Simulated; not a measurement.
## 2H-CrOS monolayer in a perpendicular field

Aim: how the 2H-CrOS monolayer screens a field along its normal, and what the field does to its bands. A positive field points along +c.

Calculated with an electronic-structure code; plane-wave DFT, PBE-D3(BJ), built-in PAW.

### 1. The starting structure

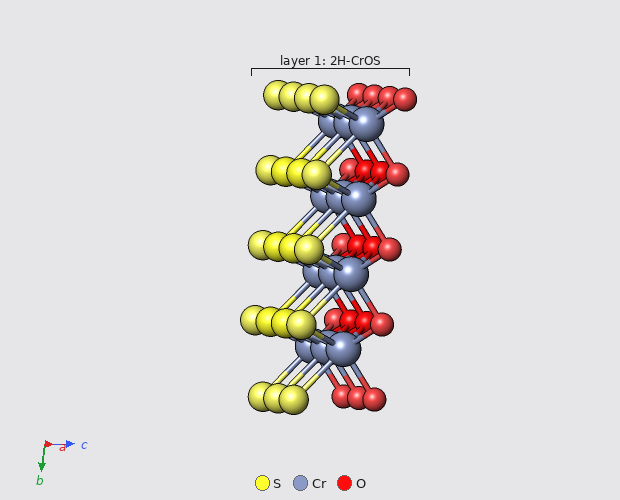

The starting structure, seen from the side, with the c axis across the page (sulfur yellow, chromium light blue, oxygen red). 2×3×1 cells are drawn. Some periodic images of atoms are drawn too.

The cell holds 3 atoms: 1 S, 1 Cr and 1 O. Its edges and angles: a = 2.842 Å, b = 2.842 Å, c = 36.360 Å, α = 90.0°, β = 90.0°, γ = 120.0°. Vacuum lies along c.

### 2. Relaxing the slab

The starting cell is a guess, so the in-plane lattice and the atoms are relaxed first, with the slab cut off from its images along the normal.

The input, input.yaml:

```yaml
crystal:
  lattice:
    - [2.841782, 0.0, 0.0]
    - [-1.420891, 2.461055404, 0.0]
    - [0.0, 0.0, 36.3599455673]
  atoms:
    - { symbol: S, position: [0.3333333333, 0.6666666667, 0.4634220359] }
    - { symbol: Cr, position: [0.0, 0.0, 0.5085729816] }
    - { symbol: O, position: [0.3333333333, 0.6666666667, 0.5365779641] }
  periodic: [true, true, false]
kpoints:
  mp_grid: { grid: [12, 12, 1] }
hamiltonian:
  xc: pbe
  dispersion: d3bj
scf:
  occupations: { method: fermi_dirac, width: 0.05 }
  convergence: { dr2_threshold: 1.0e-09 }
relax:
  f_tol: 0.004
  max_steps: 90
  cell: {}
output:
  write_potential: true
  write_density: true
  volumetric_format: npy
```

Command:

```
> dft run input.yaml --threads 2 --pin off --max-ram 3072MiB --backend cpu --events-out ev --progress --plain --runs-dir out
```

Numbers of over 12 decimals in the logs are rounded to 6 here.

What it wrote:

```text
Warning: relax.cell: scf.convergence.dr2_threshold = 1e-9 eV is looser than the 1.87179196188e-10 eV advised for a relaxation that steers and ends on the stress (1e-10 eV for each atom of the cell: 3, times the square of relax.cell.stress_2d_tol = 0.05 N/m over 12.7 Å (the atoms' height at the walk's start and 5 Å past either face), 3.949e-2 GPa, over a crystal's default 0.05). What an SCF threshold leaves in a stress goes as its square root, and in the free energy as the threshold itself, and one threshold admits the most on a small cell: [figures from the program's tests cut] Set scf.convergence.dr2_threshold to 1.87179196188e-10 eV or tighter. [rest of the remark cut]
Engine: dft, x86_64-unknown-linux-gnu
Pseudopotentials: kind: paw
Pseudopotential: S, paw, valence charge 6, recommended cutoff 420 eV (normal), S.paw
Pseudopotential: Cr, paw, valence charge 14, recommended cutoff 420 eV (normal), Cr.paw
Pseudopotential: O, paw, valence charge 6, recommended cutoff 420 eV (normal), O.paw
Functional definition: PBE
  parameter kappa = 0.804
  parameter beta = 0.066725
  exchange = pbe_x(kappa = kappa, mu = beta*pi^2/3)
  correlation = pbe_c(beta = beta)
Crystal: 3 atoms, lattice volume = 254.294 Å³
Basis set: ecut = 420 eV, 5017 PW (Γ), exchange–correlation on 40×40×500 points (8 copies of the dense FFT grid, shifted against one another)
Bands: 17, of which v1, the nominal top of the filled ones, is band 13 counted from 1 (12 counted from 0)
Symmetry: 6 space group operations
Space group: P3m1 (ITA 156), of the structure as read, at distance tolerance 6.3e-5 Å
k-points: 19 of 144 (time reversal used)
Non-local potential: S, projectors of the file, l = 0: 2, l = 1: 2, l = 2: 2
Non-local potential: Cr, projectors of the file, l = 0: 3, l = 1: 2, l = 2: 3, l = 3: 1
Non-local potential: O, projectors of the file, l = 0: 2, l = 1: 2, l = 2: 1
PAW form: soft (Blöchl's): semilocal exchange-correlation on the pseudo side does not see the compensation charge
PAW one-centre angular grid: S, 110 points (default); XC on 64 Gauss nodes
PAW one-centre angular grid: Cr, 590 points (default); XC on 64 Gauss nodes
PAW one-centre angular grid: O, 110 points (default); XC on 64 Gauss nodes
Initial density: superposition of atomic densities (neutral atoms: chi_scale 0, normalization atom), corrected by the library's trained network
Initial wavefunctions: pseudopotential atomic-orbital guess
Functional: x = pbe(κ = 0.804, μ = 0.219515), c = pbe(β = 0.066725)
SCF iter   1: F=—  HF=-4848.572370 eV  |F-HF|=—  |Δ(HF+E_count)|=         —  Δρ=6.04e-3  dr2=1.70e-1  ethr=1.77e-3  ⟨swp⟩=15.9  Hψ=3241  notcnv=0
preconditioner: auto → LDOS  [metal: Δε(μ)=0.045 eV  Ē_g=8.163 eV  σ=0.050 eV  W_gap=0.22  n_scr=20 (ndim 8)  ℏωp=9.9 eV  f_vac=0.827  D(μ)=0.97/eV (n_scr^D=8)  β→1.0]
SCF iter   2: F=—  HF=-4848.680848 eV  |F-HF|=—  |Δ(HF+E_count)|=   1.08e-1  Δρ=1.39e-2  dr2=1.84e0  ethr=6.54e-4  ⟨swp⟩=4.6  Hψ=940  notcnv=0  recentre
SCF iter   3: F=—  HF=-4848.564182 eV  |F-HF|=—  |Δ(HF+E_count)|=   1.17e-1  Δρ=4.41e-3  dr2=1.30e-1  ethr=6.54e-4  ⟨swp⟩=4.2  Hψ=761  notcnv=0
SCF iter   4: F=—  HF=-4848.556918 eV  |F-HF|=—  |Δ(HF+E_count)|=   7.26e-3  Δρ=7.71e-4  dr2=5.53e-4  ethr=4.99e-4  ⟨swp⟩=2.3  Hψ=562  notcnv=0
SCF iter   5: F=—  HF=-4848.557199 eV  |F-HF|=—  |Δ(HF+E_count)|=   2.82e-4  Δρ=3.17e-4  dr2=3.36e-4  ethr=2.13e-6  ⟨swp⟩=4.0  Hψ=826  notcnv=0
SCF iter   6: F=—  HF=-4848.557161 eV  |F-HF|=—  |Δ(HF+E_count)|=   3.83e-5  Δρ=8.93e-5  dr2=2.78e-5  ethr=1.29e-6  ⟨swp⟩=2.4  Hψ=490  notcnv=0
SCF iter   7: F=—  HF=-4848.557191 eV  |F-HF|=—  |Δ(HF+E_count)|=   3.01e-5  Δρ=4.19e-5  dr2=1.02e-5  ethr=1.07e-7  ⟨swp⟩=3.5  Hψ=738  notcnv=0
SCF iter   8: F=—  HF=-4848.557193 eV  |F-HF|=—  |Δ(HF+E_count)|=   1.63e-6  Δρ=1.62e-5  dr2=1.51e-6  ethr=3.92e-8  ⟨swp⟩=1.9  Hψ=413  notcnv=0
SCF iter   9: F=—  HF=-4848.557166 eV  |F-HF|=—  |Δ(HF+E_count)|=   2.70e-5  Δρ=2.18e-6  dr2=1.35e-8  ethr=5.82e-9  ⟨swp⟩=2.6  Hψ=529  notcnv=0
SCF iter  10: F=-4848.557166 eV  HF=-4848.557166 eV  |F-HF|=2.59e-8  |Δ(HF+E_count)|=   4.45e-8  Δρ=6.11e-7  dr2=4.60e-10  ethr=3.85e-12  ⟨swp⟩=11.3  Hψ=3176  notcnv=0
SCF 1 converged in 10 iterations: F = -4848.557166 eV  dr2 = 4.60e-10
  Residual-converged pass: ⟨swp⟩=1.1  Hψ=404  notcnv=0  max |occ|·‖R‖ = 7.1e-9 eV (tolerance 1.0e-8 eV)  dr2=4.60e-10  dr2_onsite=1.67e-10  max |Δocc| = 1.8e-13
  greatest PAW one-centre occupation: 1.000 electrons in one spin orbital (limit 2), on the Cr atom at site 1 (counted from 0), in its partial waves of l = 0
relax step   1: F+E_penalty+E_count = -4848.55716589 eV  Δ(F+E_penalty+E_count) = +0.000e0 eV  max|allowed force component| = 1.516e0 eV/Å  Δτ_max = 0.0000 Å  P = -2.324 N/m  Ω = 254.294 Å³  fix = [c, alpha, beta]  reactions: c -0.000 N/m  (10 SCF iters, accepted)
Crystal: 3 atoms, lattice volume = 251.311 Å³
Basis set: ecut = 420 eV, 4957 PW (Γ), exchange–correlation on 40×40×500 points (8 copies of the dense FFT grid, shifted against one another)
Initial density: handed on by an earlier stage of this run
Initial wavefunctions: those handed on with the density
iter 1 solved again at ethr=3.60e-5 eV; its pass at ethr=3.10e-3 eV (dr2=9.37e-3 eV) is discarded
SCF iter   1: F=—  HF=-4848.617820 eV  |F-HF|=—  |Δ(HF+E_count)|=         —  Δρ=1.91e-3  dr2=9.30e-3  ethr=3.60e-5  ⟨swp⟩=3.2  Hψ=3207  notcnv=0
preconditioner: auto → LDOS  [insulator: Δε(μ)=0.118 eV  Ē_g=8.284 eV  σ=0.050 eV  W_gap=0.52  n_scr=20 (ndim 8)  ℏωp=9.9 eV  f_vac=0.829  D(μ)=0.30/eV (n_scr^D=4)  ε∞_Penn≈2.4  β→1.0]
SCF iter   2: F=—  HF=-4848.623070 eV  |F-HF|=—  |Δ(HF+E_count)|=   5.25e-3  Δρ=2.63e-3  dr2=6.52e-2  ethr=3.58e-5  ⟨swp⟩=3.1  Hψ=722  notcnv=0  recentre
SCF iter   3: F=—  HF=-4848.616679 eV  |F-HF|=—  |Δ(HF+E_count)|=   6.39e-3  Δρ=1.01e-3  dr2=1.15e-2  ethr=3.58e-5  ⟨swp⟩=3.4  Hψ=890  notcnv=0
SCF iter   4: F=—  HF=-4848.616056 eV  |F-HF|=—  |Δ(HF+E_count)|=   6.22e-4  Δρ=8.37e-4  dr2=3.05e-3  ethr=3.58e-5  ⟨swp⟩=1.3  Hψ=476  notcnv=0
SCF iter   5: F=—  HF=-4848.615857 eV  |F-HF|=—  |Δ(HF+E_count)|=   1.99e-4  Δρ=1.95e-4  dr2=9.02e-5  ethr=1.17e-5  ⟨swp⟩=1.4  Hψ=354  notcnv=0
SCF iter   6: F=—  HF=-4848.615937 eV  |F-HF|=—  |Δ(HF+E_count)|=   7.98e-5  Δρ=1.05e-4  dr2=2.88e-5  ethr=3.47e-7  ⟨swp⟩=3.2  Hψ=685  notcnv=0
SCF iter   7: F=—  HF=-4848.615936 eV  |F-HF|=—  |Δ(HF+E_count)|=   1.03e-6  Δρ=3.69e-5  dr2=2.94e-6  ethr=1.11e-7  ⟨swp⟩=1.9  Hψ=446  notcnv=0
SCF iter   8: F=—  HF=-4848.615906 eV  |F-HF|=—  |Δ(HF+E_count)|=   3.01e-5  Δρ=4.47e-6  dr2=4.48e-8  ethr=1.13e-8  ⟨swp⟩=3.2  Hψ=689  notcnv=0
[...]
preconditioner: auto → LDOS  [insulator: Δε(μ)=0.335 eV  Ē_g=8.368 eV  σ=0.050 eV  W_gap=0.93  n_scr=20 (ndim 8)  ℏωp=10.0 eV  f_vac=0.829  D(μ)=0.05/eV (n_scr^D=2)  ε∞_Penn≈2.4  β→1.0]
SCF iter   2: F=—  HF=-4848.634121 eV  |F-HF|=—  |Δ(HF+E_count)|=   1.25e-3  Δρ=2.56e-3  dr2=1.50e-2  ethr=2.96e-5  ⟨swp⟩=3.3  Hψ=771  notcnv=0
SCF iter   3: F=—  HF=-4848.630857 eV  |F-HF|=—  |Δ(HF+E_count)|=   3.26e-3  Δρ=1.24e-3  dr2=5.52e-3  ethr=2.96e-5  ⟨swp⟩=3.0  Hψ=817  notcnv=0
SCF iter   4: F=—  HF=-4848.630376 eV  |F-HF|=—  |Δ(HF+E_count)|=   4.81e-4  Δρ=2.26e-4  dr2=2.18e-4  ethr=2.12e-5  ⟨swp⟩=1.2  Hψ=350  notcnv=0
SCF iter   5: F=—  HF=-4848.630436 eV  |F-HF|=—  |Δ(HF+E_count)|=   5.95e-5  Δρ=2.20e-4  dr2=1.46e-4  ethr=8.37e-7  ⟨swp⟩=3.3  Hψ=692  notcnv=0
SCF iter   6: F=—  HF=-4848.630429 eV  |F-HF|=—  |Δ(HF+E_count)|=   6.88e-6  Δρ=1.38e-4  dr2=4.34e-5  ethr=5.60e-7  ⟨swp⟩=1.3  Hψ=356  notcnv=0
SCF iter   7: F=—  HF=-4848.630433 eV  |F-HF|=—  |Δ(HF+E_count)|=   4.46e-6  Δρ=3.80e-5  dr2=3.11e-6  ethr=1.67e-7  ⟨swp⟩=2.6  Hψ=499  notcnv=0
SCF iter   8: F=—  HF=-4848.630433 eV  |F-HF|=—  |Δ(HF+E_count)|=   7.91e-8  Δρ=9.22e-6  dr2=2.27e-7  ethr=1.20e-8  ⟨swp⟩=3.4  Hψ=707  notcnv=0
SCF iter   9: F=—  HF=-4848.630413 eV  |F-HF|=—  |Δ(HF+E_count)|=   2.02e-5  Δρ=2.36e-6  dr2=2.30e-8  ethr=8.74e-10  ⟨swp⟩=3.3  Hψ=644  notcnv=0
SCF iter  10: F=-4848.630413 eV  HF=-4848.630413 eV  |F-HF|=6.91e-11  |Δ(HF+E_count)|=   4.83e-9  Δρ=2.83e-7  dr2=1.85e-10  ethr=3.85e-12  ⟨swp⟩=11.5  Hψ=3088  notcnv=0
SCF 3 converged in 10 iterations: F = -4848.630413 eV  dr2 = 1.85e-10
relax step   3: F+E_penalty+E_count = -4848.63041326 eV  Δ(F+E_penalty+E_count) = -1.451e-2 eV  max|allowed force component| = 2.869e-1 eV/Å  Δτ_max = 0.0264 Å  P = +0.522 N/m  Ω = 247.984 Å³  energy of the carried Pulay correction = +2.126e-3 eV  fix = [c, alpha, beta]  reactions: c +0.000 N/m  (10 SCF iters, accepted)
[...]
relax step   4: F+E_penalty+E_count = -4848.63191011 eV  Δ(F+E_penalty+E_count) = -1.497e-3 eV  max|allowed force component| = 4.334e-3 eV/Å  Δτ_max = 0.0063 Å  P = +0.067 N/m  Ω = 249.009 Å³  energy of the carried Pulay correction = +1.777e-3 eV  fix = [c, alpha, beta]  reactions: c +0.000 N/m  (10 SCF iters, accepted)
[...]
relax step   5: F+E_penalty+E_count = -4848.63188018 eV  Δ(F+E_penalty+E_count) = +2.993e-5 eV  max|allowed force component| = 2.898e-3 eV/Å  Δτ_max = 0.0004 Å  P = +0.023 N/m  Ω = 249.129 Å³  energy of the carried Pulay correction = +1.737e-3 eV  fix = [c, alpha, beta]  reactions: c +0.000 N/m  (7 SCF iters, accepted)
Initial wavefunctions: pseudopotential atomic-orbital guess (no wavefunctions were taken with the density)
iter 1 solved again at ethr=8.56e-8 eV; its pass at ethr=3.10e-3 eV (dr2=2.23e-5 eV) is discarded
SCF iter   1: F=—  HF=-4848.630345 eV  |F-HF|=—  |Δ(HF+E_count)|=         —  Δρ=4.77e-5  dr2=9.21e-7  ethr=8.56e-8  ⟨swp⟩=6.5  Hψ=4921  notcnv=0
preconditioner: auto → LDOS  [insulator: Δε(μ)=0.266 eV  Ē_g=8.331 eV  σ=0.050 eV  W_gap=0.86  n_scr=20 (ndim 8)  ℏωp=10.0 eV  f_vac=0.829  D(μ)=0.09/eV (n_scr^D=2)  ε∞_Penn≈2.4  β→1.0]
SCF iter   2: F=—  HF=-4848.630363 eV  |F-HF|=—  |Δ(HF+E_count)|=   1.80e-5  Δρ=3.88e-5  dr2=3.99e-6  ethr=3.54e-9  ⟨swp⟩=3.7  Hψ=821  notcnv=0
SCF iter   3: F=—  HF=-4848.630362 eV  |F-HF|=—  |Δ(HF+E_count)|=   4.56e-7  Δρ=2.30e-5  dr2=2.09e-6  ethr=3.54e-9  ⟨swp⟩=3.2  Hψ=665  notcnv=0
SCF iter   4: F=—  HF=-4848.630362 eV  |F-HF|=—  |Δ(HF+E_count)|=   1.91e-7  Δρ=9.66e-6  dr2=2.68e-7  ethr=3.54e-9  ⟨swp⟩=2.2  Hψ=391  notcnv=0
SCF iter   5: F=—  HF=-4848.630362 eV  |F-HF|=—  |Δ(HF+E_count)|=   8.41e-8  Δρ=1.98e-6  dr2=9.72e-9  ethr=1.03e-9  ⟨swp⟩=2.6  Hψ=494  notcnv=0
SCF iter   6: F=—  HF=-4848.630362 eV  |F-HF|=—  |Δ(HF+E_count)|=   2.28e-8  Δρ=6.00e-7  dr2=2.90e-9  ethr=3.74e-11  ⟨swp⟩=2.9  Hψ=611  notcnv=0
SCF iter   7: F=-4848.630362 eV  HF=-4848.630362 eV  |F-HF|=6.69e-10  |Δ(HF+E_count)|=   4.91e-9  Δρ=2.10e-7  dr2=1.51e-10  ethr=3.85e-12  ⟨swp⟩=14.6  Hψ=2812  notcnv=0
SCF 6 converged in 7 iterations: F = -4848.630362 eV  dr2 = 1.51e-10
relax step   6: F+E_penalty+E_count = -4848.63036245 eV  Δ(F+E_penalty+E_count) = +1.518e-3 eV  max|allowed force component| = 2.703e-3 eV/Å  Δτ_max = 0.0000 Å  P = -0.022 N/m  Ω = 249.129 Å³  fix = [c, alpha, beta]  reactions: c -0.000 N/m  stress off target by 2.24e-2 N/m on what of the cell is left free  SCF on the basis re-selected at this cell (its energy is not comparable with the rows above)  (7 SCF iters)
basis re-selected at this cell: Δ(F+E_penalty+E_count) = +1.518e-3 eV, ΔP = -0.046 N/m vs the last step (what re-selecting the basis moved, of the pressure what is left beyond the Pulay correction that the steps carried, after the strain that the cell walked since its last selection, with what the two solves' SCF thresholds leave and, on support functions, any second-order correction that the steps lacked; it is no m [...]
WARN: The output density's exchange-correlation potential varies sharply where the density is thin. Do not read a vacuum level from v_tot or v_xc, or from such a field of the output density. On a cell that repeats whose density bears no net charge and no dipole along the vacuum's axis use v_es (v_loc + v_h of the components); under efield.dipole_correction with no amplitude use v_es + v_field, which holds any externa [...]
SCF converged after 7 iterations
Free energy (F): -4848.630362 eV
Harris-Foulkes:  -4848.630362 eV  (|F-HF|=6.69e-10)
Internal energy: -4848.629289 eV  (E = F + TS)
E sigma→0 (E₀):  -4848.629826 eV
Entropy (-TS):   -0.001073 eV (-0.358 meV/atom)
Fermi energy:    -5.707162 eV
--- Per-component energies (eV) ---
  E_band       = -681.173508
  E_kinetic    = 625.408175
  E_local      = -72752.764562  (includes V_loc(G=0)·N_el)
  E_nonlocal   = 153.648194
  E_hartree    = 35965.071383
  E_xc         = -311.330335
  E_vxc        = -360.844300  (∫ρ·V_xc dr)
  E_paw        = -1951.246739  (= ΣΔE_a)
  E_vpaw       = -276.766425  (= ΣTr[D̂ρ^β])
  E_aug_tail   = 0.002812  (compensation charges beyond the density's cutoff)
  E_ewald      = 33423.192167
  E_disp       = -0.610385  (pairwise vdW)
  E_smearing   = -0.001073  (= −TS)
  E_closure    = -0.000000  (closes the sum)
  Σ components = -4848.630362   (vs F -4848.630362, Δ=0.00e0)
--- Forces (eV/Å), atoms counted from 1 ---
  atom   1  S     -0.00000000    -0.00000000     0.00195767
  atom   2  Cr     0.00000000     0.00000000    -0.00270209
  atom   3  O      0.00000000    -0.00000000     0.00074783
  max |Σ_I F_I| component: 3.41e-6 eV/Å
--- 2D stress c σ (N/m, compression-positive) ---
       -0.022403       0.000000      -0.000000
        0.000000      -0.022403      -0.000000
       -0.000000      -0.000000      -0.000000
  P = ½ c Tr σ = -0.0224 N/m
--- Band table (eV; the first three rows and the last of 19) ---
  k-point 0: bands = [... 9 lower, -9.3511, -7.6027, -7.6027, -5.8256, -4.2636, -4.2636, -3.0873, -3.0873]
  k-point 1: bands = [... 9 lower, -9.2355, -7.8206, -7.7024, -5.9233, -4.3159, -4.2244, -3.5494, -3.1794]
  k-point 2: bands = [... 9 lower, -9.1683, -8.4202, -7.9023, -6.2587, -4.5397, -4.2610, -4.1160, -3.2820]
  k-point 18: bands = [... 9 lower, -10.5475, -9.9523, -8.5421, -6.8557, -5.5598, -4.2927, -4.0125, -3.1273]
  the weakly bound empty levels are not read free of the cell's end (no_gap_told)
--- Relaxed structure (5 steps of the walk, 5 accepted, 1 SCFs on fresh bases) ---
  F+E_penalty+E_count = -4848.63036245 eV   max|allowed force component| = 2.703e-3 eV/Å   (the final SCF, on the basis selected at the relaxed cell)
  cell:  # Å, volume = 249.1287 Å³
    - [2.812775, 0.0, 0]
    - [-1.406387, 2.435934, 0]
    - [0, 0, 36.3599455673]
  atoms:
    - { symbol: S, position: [0.333333, 0.666667, 0.464474] }
    - { symbol: Cr, position: [-1.4891296651370106e-18, -3.767459175761506e-17, 0.507353] }
    - { symbol: O, position: [0.333333, 0.666667, 0.536746] }
```

It took 24 s on 2 threads of AMD EPYC 7R13 (Zen 3), shared host; peak memory 0.56 GiB; 44 s of CPU time.

This run has no spin polarisation, although Cr can carry a moment.

Relaxation path:

```csv
step,energy less that of the first step (eV),largest force component (eV/Å),volume (Å³)
1,0.0000,1.5164,254.29
2,-0.0587,0.8120,251.31
3,-0.0732,0.2869,247.98
4,-0.0747,0.0043,249.01
5,-0.0747,0.0029,249.13
6*,-0.0732,0.0027,249.13
```

Relaxation steps marked * repeat the geometry before them on a plane-wave basis chosen anew for their cell, so energy and pressure can jump there.

The run keeps the 6 symmetry operations that it works with, so distortions that break them were not tested.

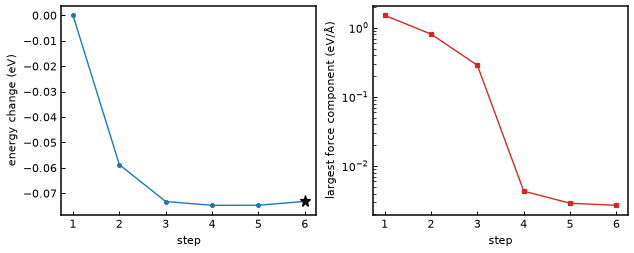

Energy and largest force along the relaxation. Stars mark steps on a basis chosen anew.

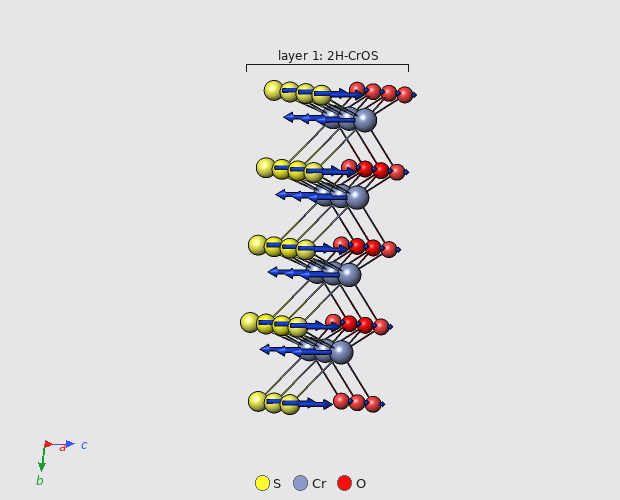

Displacements in the relaxation, exaggerated, measured against the changing cell; the longest in the cell stands for 0.04 Å. 2×3×1 cells are drawn. Some periodic images of atoms are drawn too.

```csv
cell as run,before,after,change
a (Å),2.842,2.813,-1.0 %
b (Å),2.842,2.813,-1.0 %
```

The atoms that moved most (Å, along periodic axes as changes of fractional coordinates times the final cell, across vacuum about the mean position):

| atom | dx | dy | dz | length |
| --- | --- | --- | --- | --- |
| Cr2 | 0.000 | 0.000 | -0.044 | 0.044 |
| S1 | 0.000 | 0.000 | 0.038 | 0.038 |
| O3 | 0.000 | 0.000 | 0.006 | 0.006 |

Final coordinates:

```xyz
3
Lattice="2.8128 0.0000 0.0000 -1.4064 2.4359 0.0000 0.0000 0.0000 36.3599" Properties=species:S:1:pos:R:3
S     0.0000    1.6240   16.8883
Cr    0.0000    0.0000   18.4473
O     0.0000    1.6240   19.5161
```

Numbers from this step:

| Item | Value |
| --- | --- |
| energy at zero smearing | -4848.6298 eV |

The lattice constant a goes from 2.842 to 2.813 Å.

[end of part 1 of 2]

[Logs are printed without paths, hosts, clocks, repeated set-up lines and the standing remarks that a program may print on its own settings, such as how far it seeks lower states.]

[Hosts, paths, dates, database ids (printed as entryN), source tags and the programs' standing remarks are cut or masked in the printed files.]

[Maps of the electrostatic potential energy from the program leave out the sawtooth potential of an applied field or a dipole correction, so their vacuum need not be flat; planar profiles and work functions include it.]
